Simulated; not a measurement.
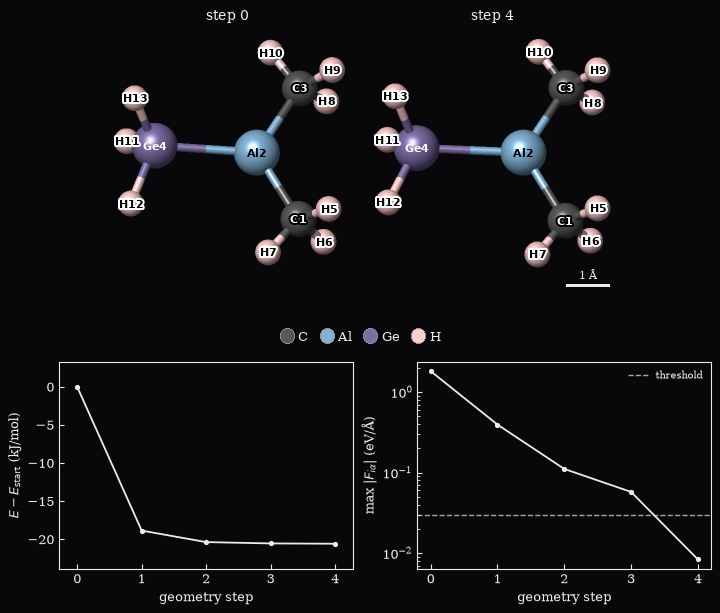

First and last geometry of a relaxation of C2H9AlGe (coarse preliminary run), with the history of the run. The picture is a ball-and-stick view, seen at a tilt.

The start comes from a force field.

These are results of RKS PBE-D4/def2-SVP, not measurements. (force threshold 0.03 eV/Å; at most 200 steps)

What do the curves and the structures tell?

It converged. The energy falls by 20.6 kJ/mol in 4 geometry steps. The largest force component goes from 1.8 to 0.0084 eV/Å. H12 moves most after the best rigid fit: 0.18 Å. By element the largest moves are H 0.18 Å, Ge 0.09 Å, C 0.06 Å, Al 0.04 Å. Among the contacts that change: Al2–Ge4 2.391 → 2.492 Å, Ge4–H13 1.473 → 1.560 Å, Ge4–H11 1.605 → 1.560 Å, C1–Al2 1.932 → 1.970 Å. Among the angles between lasting bonds that change: H11–Ge4–H13 111.0° → 104.8°, Al2–Ge4–H12 108.8° → 114.5°, Al2–C1–H7 111.0° → 114.0°.

A run of the calculation behind this (13 atoms in its input) took 30 s (wall time) on 2 threads of AMD EPYC 7R13. The host was shared, so the time is rough. The program was a development build.
